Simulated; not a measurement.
**Geometry relaxation of BiSb₂O₂ (part 1 of 3)**

System: BiSb₂O₂ (10 atoms in the cell).
Method: DFT PBE, scalar-relativistic, plane waves, PAW, no spin polarisation.

The structure was made by a generator, so it may or may not be a known phase. Figures and captions count atoms from 1; the log counts them from 0 in places.

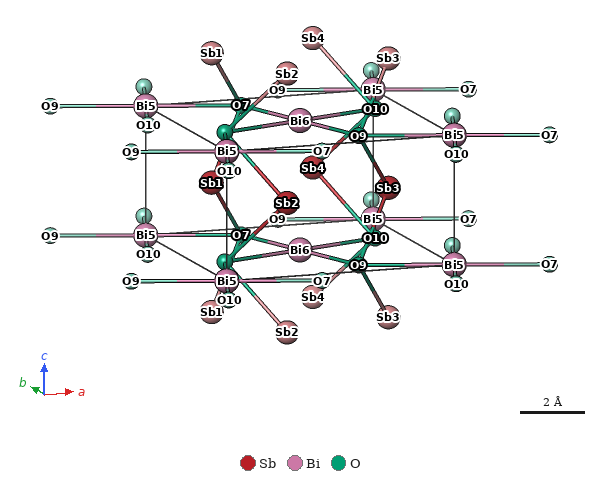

**Figure 1.** The starting structure (ball-and-stick view of the cell of the calculation, seen slightly off an axis; neighbours outside the cell are drawn fainter; atoms are numbered from 1 in the order of the input). An atom can appear more than once, as a periodic image.

Input file
```yaml
crystal:
  lattice:
    - [7.60995851, 0.0, 0.0]
    - [0.0, 7.60995851, 0.0]
    - [0.0, 0.0, 4.16406991]
  atoms:
    - { symbol: Sb, position: [0.17314, 0.67314, 0.5] }
    - { symbol: Sb, position: [0.32686, 0.17314, 0.5] }
    - { symbol: Sb, position: [0.82686, 0.32686, 0.5] }
    - { symbol: Sb, position: [0.67314, 0.82686, 0.5] }
    - { symbol: Bi, position: [0.0, 0.0, 0.0] }
    - { symbol: Bi, position: [0.5, 0.5, 0.0] }
    - { symbol: O, position: [0.37478, 0.87478, 0.0] }
    - { symbol: O, position: [0.12522, 0.37478, 0.0] }
    - { symbol: O, position: [0.62522, 0.12522, 0.0] }
    - { symbol: O, position: [0.87478, 0.62522, 0.0] }
basis:
  ecutwfc: 420
kpoints:
  mp_grid: { grid: [2, 2, 4] }
hamiltonian:
  xc: pbe
scf:
  occupations: { method: gaussian, width: 0.1 }
  lower_state_search: "off"
output:
  forces: true
  stress: true
  eigenvalues: true
relax:
  adjacent_minimum: "off"
  f_tol: 0.04
  max_steps: 70
  cell: { stress_tol: 0.4 }
```

Run as:
```bash
dft run input.yaml --threads 1 --pin off --max-ram 2560MiB --backend cpu --events-out ev --progress --plain --runs-dir out
```

Output
```
Engine: dft, x86_64-unknown-linux-gnu
Pseudopotentials: kind: paw
Pseudopotential: Sb, paw, valence charge 15, recommended cutoff 420 eV (normal), Sb.paw
Pseudopotential: Bi, paw, valence charge 15, recommended cutoff 420 eV (normal), Bi.paw
Pseudopotential: O, paw, valence charge 6, recommended cutoff 420 eV (normal), O.paw
Functional definition: PBE
  parameter kappa = 0.804
  parameter beta = 0.06672455060314922
  exchange = pbe_x(kappa = kappa, mu = beta*pi^2/3)
  correlation = pbe_c(beta = beta)
Crystal: 10 atoms, lattice volume = 241.147 Å³
Basis set: ecut = 420 eV, 4725 PW (Γ), exchange–correlation on 108×108×60 points (8 copies of the dense FFT grid, shifted against one another)
Bands: 69, of which v1, the nominal top of the filled ones, is band 57 counted from 1 (56 counted from 0)
Symmetry: 16 space group operations
Space group: P4/mbm (ITA 127), of the structure as read, at distance tolerance 6.2e-5 Å
k-points: 9 of 16
Non-local potential: Sb, projectors of the file, l = 0: 2, l = 1: 2, l = 2: 2, l = 3: 2
Non-local potential: Bi, projectors of the file, l = 0: 2, l = 1: 2, l = 2: 2, l = 3: 2
Non-local potential: O, projectors of the file, l = 0: 2, l = 1: 2, l = 2: 1
PAW form: soft (Blöchl's): semilocal exchange-correlation on the pseudo side does not see the compensation charge
PAW one-centre angular grid: Sb, 590 points (default); XC on 64 Gauss nodes
PAW one-centre angular grid: Bi, 590 points (default); XC on 64 Gauss nodes
PAW one-centre angular grid: O, 110 points (default); XC on 64 Gauss nodes
Initial density: superposition of atomic densities (neutral atoms: chi_scale 0, normalization atom), corrected by the library's trained network
Initial wavefunctions: pseudopotential atomic-orbital guess
Functional: x = pbe(κ = 0.804, μ = 0.2195149727645171), c = pbe(β = 0.06672455060314922)
SCF iter   1: F=—  HF=-52986.896175 eV  |F-HF|=—  |Δ(HF+E_count)|=         —  Δρ=6.75e-3  dr2=1.50e-1  ethr=1.77e-3  ⟨swp⟩=8.9  Hψ=2499  notcnv=0
preconditioner: auto → Kerker (q_TF=auto, 2.408 Å⁻¹)  [metal: Δε(μ)=0.018 eV  Ē_g=7.468 eV  σ=0.100 eV  W_gap=0.10  n_scr=66 (ndim 8)  ℏωp=17.6 eV  f_vac=0.000  D(μ)=9.76/eV (n_scr^D=78)]
SCF iter   2: F=—  HF=-52986.876293 eV  |F-HF|=—  |Δ(HF+E_count)|=   1.99e-2  Δρ=3.58e-3  dr2=5.65e-2  ethr=1.31e-4  ⟨swp⟩=1.0  Hψ=720  notcnv=0
SCF iter   3: F=—  HF=-52986.867739 eV  |F-HF|=—  |Δ(HF+E_count)|=   8.55e-3  Δρ=7.74e-4  dr2=2.51e-3  ethr=4.96e-5  ⟨swp⟩=2.0  Hψ=690  notcnv=0
SCF iter   4: F=—  HF=-52986.867096 eV  |F-HF|=—  |Δ(HF+E_count)|=   6.44e-4  Δρ=3.36e-4  dr2=6.38e-4  ethr=2.20e-6  ⟨swp⟩=2.8  Hψ=1088  notcnv=0
SCF iter   5: F=—  HF=-52986.866992 eV  |F-HF|=—  |Δ(HF+E_count)|=   1.04e-4  Δρ=1.17e-4  dr2=4.30e-5  ethr=5.60e-7  ⟨swp⟩=2.0  Hψ=749  notcnv=0
SCF iter   6: F=—  HF=-52986.867082 eV  |F-HF|=—  |Δ(HF+E_count)|=   8.99e-5  Δρ=2.67e-5  dr2=3.39e-6  ethr=3.78e-8  ⟨swp⟩=2.0  Hψ=923  notcnv=0
SCF iter   7: F=—  HF=-52986.867082 eV  |F-HF|=—  |Δ(HF+E_count)|=   2.31e-7  Δρ=1.03e-5  dr2=2.58e-7  ethr=2.98e-9  ⟨swp⟩=2.0  Hψ=795  notcnv=0
SCF iter   8: F=-52986.867082 eV  HF=-52986.867082 eV  |F-HF|=5.82e-9  |Δ(HF+E_count)|=   3.13e-8  Δρ=2.75e-6  dr2=2.45e-8  ethr=8.77e-11  ⟨swp⟩=10.1  Hψ=2751  notcnv=0
SCF 1 converged in 8 iterations: F = -52986.867082 eV  dr2 = 2.45e-8
  greatest PAW one-centre occupation: 0.996 electrons in one spin orbital (limit 2), on the Sb atom at site 2 (counted from 0), in its partial waves of l = 2
relax step   1: F+E_penalty+E_count = -52986.86708191 eV  Δ(F+E_penalty+E_count) = +0.000e0 eV  max|allowed force component| = 8.729e-1 eV/Å  Δτ_max = 0.0000 Å  P = -12.690 GPa  Ω = 241.147 Å³  (8 SCF iters, dr2 threshold 1.00e-7 eV, accepted)
Crystal: 10 atoms, lattice volume = 212.484 Å³
Basis set: ecut = 420 eV, 4173 PW (Γ), exchange–correlation on 108×108×60 points (8 copies of the dense FFT grid, shifted against one another)
Initial density: handed on by an earlier stage of this run
Initial wavefunctions: those handed on with the density
iter 1 solved again at ethr=1.13e-4 eV; its pass at ethr=3.10e-3 eV (dr2=1.29e-1 eV) is discarded
SCF iter   1: F=—  HF=-52989.487238 eV  |F-HF|=—  |Δ(HF+E_count)|=         —  Δρ=8.50e-3  dr2=1.28e-1  ethr=1.13e-4  ⟨swp⟩=1.6  Hψ=3006  notcnv=0
preconditioner: auto → Kerker (q_TF=auto, 2.459 Å⁻¹)  [metal: Δε(μ)=0.018 eV  Ē_g=8.126 eV  σ=0.100 eV  W_gap=0.10  n_scr=50 (ndim 8)  ℏωp=18.7 eV  f_vac=0.000  D(μ)=12.70/eV (n_scr^D=128)]
SCF iter   2: F=—  HF=-52989.466354 eV  |F-HF|=—  |Δ(HF+E_count)|=   2.09e-2  Δρ=4.39e-3  dr2=4.71e-2  ethr=1.12e-4  ⟨swp⟩=1.0  Hψ=621  notcnv=0
SCF iter   3: F=—  HF=-52989.457193 eV  |F-HF|=—  |Δ(HF+E_count)|=   9.16e-3  Δρ=8.21e-4  dr2=3.75e-3  ethr=4.13e-5  ⟨swp⟩=2.0  Hψ=785  notcnv=0
SCF iter   4: F=—  HF=-52989.456595 eV  |F-HF|=—  |Δ(HF+E_count)|=   5.98e-4  Δρ=2.23e-4  dr2=1.58e-4  ethr=3.29e-6  ⟨swp⟩=2.0  Hψ=814  notcnv=0
SCF iter   5: F=—  HF=-52989.456806 eV  |F-HF|=—  |Δ(HF+E_count)|=   2.11e-4  Δρ=6.97e-5  dr2=1.47e-5  ethr=1.39e-7  ⟨swp⟩=2.1  Hψ=890  notcnv=0
SCF iter   6: F=—  HF=-52989.456806 eV  |F-HF|=—  |Δ(HF+E_count)|=   2.35e-7  Δρ=2.01e-5  dr2=1.34e-6  ethr=1.29e-8  ⟨swp⟩=3.0  Hψ=1299  notcnv=0
SCF iter   7: F=-52989.456806 eV  HF=-52989.456806 eV  |F-HF|=8.99e-9  |Δ(HF+E_count)|=   4.75e-8  Δρ=6.09e-6  dr2=9.43e-8  ethr=8.77e-10  ⟨swp⟩=6.7  Hψ=2476  notcnv=0
SCF 2 converged in 7 iterations: F = -52989.456806 eV  dr2 = 9.43e-8
[... from here on the iterations of each SCF are left out, up to the last one ...]
relax step   2: F+E_penalty+E_count = -52989.45680586 eV  Δ(F+E_penalty+E_count) = -2.590e0 eV  max|allowed force component| = 9.306e-1 eV/Å  Δτ_max = 0.1079 Å  P = -8.648 GPa  Ω = 212.484 Å³  energy of the carried Pulay correction = +4.372e-2 eV  (7 SCF iters, dr2 threshold 1.00e-6 eV, accepted)
Crystal: 10 atoms, lattice volume = 191.140 Å³
Basis set: ecut = 420 eV, 3729 PW (Γ), exchange–correlation on 108×108×60 points (8 copies of the dense FFT grid, shifted against one another)
preconditioner: auto → Kerker (q_TF=auto, 2.503 Å⁻¹)  [metal: Δε(μ)=0.050 eV  Ē_g=8.912 eV  σ=0.100 eV  W_gap=0.27  n_scr=50 (ndim 8)  ℏωp=19.7 eV  f_vac=0.000  D(μ)=5.23/eV (n_scr^D=38)]
SCF 3 converged in 7 iterations: F = -52991.310776 eV  dr2 = 3.39e-7
relax step   3: F+E_penalty+E_count = -52991.31077614 eV  Δ(F+E_penalty+E_count) = -1.854e0 eV  max|allowed force component| = 8.613e-1 eV/Å  Δτ_max = 0.1923 Å  P = -0.814 GPa  Ω = 191.140 Å³  energy of the carried Pulay correction = +8.006e-2 eV  (7 SCF iters, dr2 threshold 1.00e-6 eV, accepted)
Crystal: 10 atoms, lattice volume = 188.238 Å³
Basis set: ecut = 420 eV, 3649 PW (Γ), exchange–correlation on 108×108×60 points (8 copies of the dense FFT grid, shifted against one another)
preconditioner: auto → Resta (q_TF=auto, 2.510 Å⁻¹)  ε∞=5.4  [insulator: Δε(μ)=0.290 eV  Ē_g=9.462 eV  σ=0.100 eV  W_gap=0.60  n_scr=50 (ndim 8)  ℏωp=19.9 eV  f_vac=0.000  D(μ)=2.01/eV (n_scr^D=8)  ε∞_Penn≈5.4]
SCF 4 converged in 6 iterations: F = -52992.408248 eV  dr2 = 1.47e-7
relax step   4: F+E_penalty+E_count = -52992.40824850 eV  Δ(F+E_penalty+E_count) = -1.097e0 eV  max|allowed force component| = 6.021e-1 eV/Å  Δτ_max = 0.1953 Å  P = +4.426 GPa  Ω = 188.238 Å³  energy of the carried Pulay correction = +8.528e-2 eV  (6 SCF iters, dr2 threshold 1.00e-6 eV, accepted)
Crystal: 10 atoms, lattice volume = 197.397 Å³
Basis set: ecut = 420 eV, 3861 PW (Γ), exchange–correlation on 108×108×60 points (8 copies of the dense FFT grid, shifted against one another)
preconditioner: auto → Resta (q_TF=auto, 2.490 Å⁻¹)  ε∞=5.0  [insulator: Δε(μ)=0.169 eV  Ē_g=9.654 eV  σ=0.100 eV  W_gap=0.75  n_scr=50 (ndim 8)  ℏωp=19.4 eV  f_vac=0.006  D(μ)=1.67/eV (n_scr^D=8)  ε∞_Penn≈5.0]
SCF 5 converged in 6 iterations: F = -52993.206698 eV  dr2 = 4.09e-7
relax step   5: F+E_penalty+E_count = -52993.20669837 eV  Δ(F+E_penalty+E_count) = -7.984e-1 eV  max|allowed force component| = 1.572e-1 eV/Å  Δτ_max = 0.1954 Å  P = +4.156 GPa  Ω = 197.397 Å³  energy of the carried Pulay correction = +6.904e-2 eV  (6 SCF iters, dr2 threshold 1.00e-6 eV, accepted)
Crystal: 10 atoms, lattice volume = 201.777 Å³
Basis set: ecut = 420 eV, 3939 PW (Γ), exchange–correlation on 108×108×60 points (8 copies of the dense FFT grid, shifted against one another)
preconditioner: auto → Resta (q_TF=auto, 2.481 Å⁻¹)  ε∞=5.0  [insulator: Δε(μ)=0.241 eV  Ē_g=9.581 eV  σ=0.100 eV  W_gap=0.59  n_scr=50 (ndim 8)  ℏωp=19.2 eV  f_vac=0.003  D(μ)=2.11/eV (n_scr^D=8)  ε∞_Penn≈5.0]
SCF 6 converged in 6 iterations: F = -52993.701816 eV  dr2 = 8.38e-7
relax step   6: F+E_penalty+E_count = -52993.70181594 eV  Δ(F+E_penalty+E_count) = -4.951e-1 eV  max|allowed force component| = 9.560e-2 eV/Å  Δτ_max = 0.2000 Å  P = +1.986 GPa  Ω = 201.777 Å³  energy of the carried Pulay correction = +6.151e-2 eV  (6 SCF iters, dr2 threshold 1.00e-6 eV, accepted)
Crystal: 10 atoms, lattice volume = 205.655 Å³
Basis set: ecut = 420 eV, 4015 PW (Γ), exchange–correlation on 108×108×60 points (8 copies of the dense FFT grid, shifted against one another)
preconditioner: auto → Resta (q_TF=auto, 2.473 Å⁻¹)  ε∞=6.2  [insulator: Δε(μ)=0.228 eV  Ē_g=7.732 eV  σ=0.100 eV  W_gap=0.53  n_scr=54 (ndim 8)  ℏωp=17.6 eV  f_vac=0.000  D(μ)=1.77/eV (n_scr^D=8)  ε∞_Penn≈6.2]
the search or the solves at the SCF's close seem to have found levels that the self-consistency loop had missed (the run counts 1). By its estimate they hold under 1e-12 electrons; where the run keeps them, the occupations were computed again with them
SCF 7 converged in 6 iterations: F = -52993.863050 eV  dr2 = 7.55e-7
relax step   7: F+E_penalty+E_count = -52993.86304974 eV  Δ(F+E_penalty+E_count) = -1.612e-1 eV  max|allowed force component| = 2.731e-1 eV/Å  Δτ_max = 0.1944 Å  P = +2.749 GPa  Ω = 205.655 Å³  energy of the carried Pulay correction = +5.497e-2 eV  (6 SCF iters, dr2 threshold 1.00e-6 eV, accepted)
Crystal: 10 atoms, lattice volume = 211.014 Å³
Basis set: ecut = 420 eV, 4139 PW (Γ), exchange–correlation on 108×108×60 points (8 copies of the dense FFT grid, shifted against one another)
preconditioner: auto → Resta (q_TF=auto, 2.462 Å⁻¹)  ε∞=6.4  [insulator: Δε(μ)=0.215 eV  Ē_g=7.469 eV  σ=0.100 eV  W_gap=0.67  n_scr=54 (ndim 8)  ℏωp=17.3 eV  f_vac=0.003  D(μ)=2.58/eV (n_scr^D=8)  ε∞_Penn≈6.4]
SCF 8 converged in 6 iterations: F = -52993.918815 eV  dr2 = 8.95e-8
relax step   8: F+E_penalty+E_count = -52993.91881494 eV  Δ(F+E_penalty+E_count) = -5.577e-2 eV  max|allowed force component| = 1.546e-1 eV/Å  Δτ_max = 0.0564 Å  P = -0.450 GPa  Ω = 211.014 Å³  energy of the carried Pulay correction = +4.611e-2 eV  (6 SCF iters, dr2 threshold 1.00e-6 eV, accepted)
Crystal: 10 atoms, lattice volume = 212.228 Å³
Basis set: ecut = 420 eV, 4171 PW (Γ), exchange–correlation on 108×108×60 points (8 copies of the dense FFT grid, shifted against one another)
preconditioner: auto → Resta (q_TF=auto, 2.460 Å⁻¹)  ε∞=6.3  [insulator: Δε(μ)=0.272 eV  Ē_g=7.517 eV  σ=0.100 eV  W_gap=0.77  n_scr=54 (ndim 8)  ℏωp=17.3 eV  f_vac=0.005  D(μ)=2.68/eV (n_scr^D=8)  ε∞_Penn≈6.3]
SCF 9 converged in 6 iterations: F = -52993.954968 eV  dr2 = 1.42e-7
relax step   9: F+E_penalty+E_count = -52993.95496756 eV  Δ(F+E_penalty+E_count) = -3.615e-2 eV  max|allowed force component| = 4.983e-2 eV/Å  Δτ_max = 0.0521 Å  P = -0.070 GPa  Ω = 212.228 Å³  energy of the carried Pulay correction = +4.414e-2 eV  (6 SCF iters, dr2 threshold 1.00e-6 eV, accepted)
Crystal: 10 atoms, lattice volume = 213.983 Å³
Basis set: ecut = 420 eV, 4203 PW (Γ), exchange–correlation on 108×108×60 points (8 copies of the dense FFT grid, shifted against one another)
preconditioner: auto → LDOS  [insulator: Δε(μ)=0.251 eV  Ē_g=7.576 eV  σ=0.100 eV  W_gap=0.81  n_scr=54 (ndim 8)  ℏωp=17.2 eV  f_vac=0.014  D(μ)=2.94/eV (n_scr^D=12)  ε∞_Penn≈6.2  β→1.0]
SCF 10 converged in 6 iterations: F = -52993.993838 eV  dr2 = 5.26e-7
relax step  10: F+E_penalty+E_count = -52993.99383794 eV  Δ(F+E_penalty+E_count) = -3.887e-2 eV  max|allowed force component| = 6.207e-2 eV/Å  Δτ_max = 0.1221 Å  P = +0.496 GPa  Ω = 213.983 Å³  energy of the carried Pulay correction = +4.130e-2 eV  (6 SCF iters, dr2 threshold 9.18e-7 eV, accepted)
Crystal: 10 atoms, lattice volume = 215.661 Å³
Basis set: ecut = 420 eV, 4227 PW (Γ), exchange–correlation on 108×108×60 points (8 copies of the dense FFT grid, shifted against one another)
preconditioner: auto → LDOS  [insulator: Δε(μ)=0.242 eV  Ē_g=7.553 eV  σ=0.100 eV  W_gap=0.76  n_scr=54 (ndim 8)  ℏωp=17.1 eV  f_vac=0.020  D(μ)=2.94/eV (n_scr^D=12)  ε∞_Penn≈6.2  β→1.0]
SCF 11 converged in 6 iterations: F = -52994.007361 eV  dr2 = 1.40e-7
relax step  11: F+E_penalty+E_count = -52994.00736053 eV  Δ(F+E_penalty+E_count) = -1.352e-2 eV  max|allowed force component| = 2.128e-2 eV/Å  Δτ_max = 0.0637 Å  P = +0.128 GPa  Ω = 215.661 Å³  energy of the carried Pulay correction = +3.860e-2 eV  (6 SCF iters, dr2 threshold 1.00e-6 eV, accepted)
```

Cost: the PBE cell relaxation behind this (10 atoms in its input) took 7.8 min of wall time on one thread of Intel Xeon at 2.5 GHz (Skylake/Cascade Lake), with a peak memory of 0.58 GiB. The host was shared, and the program was a development build.
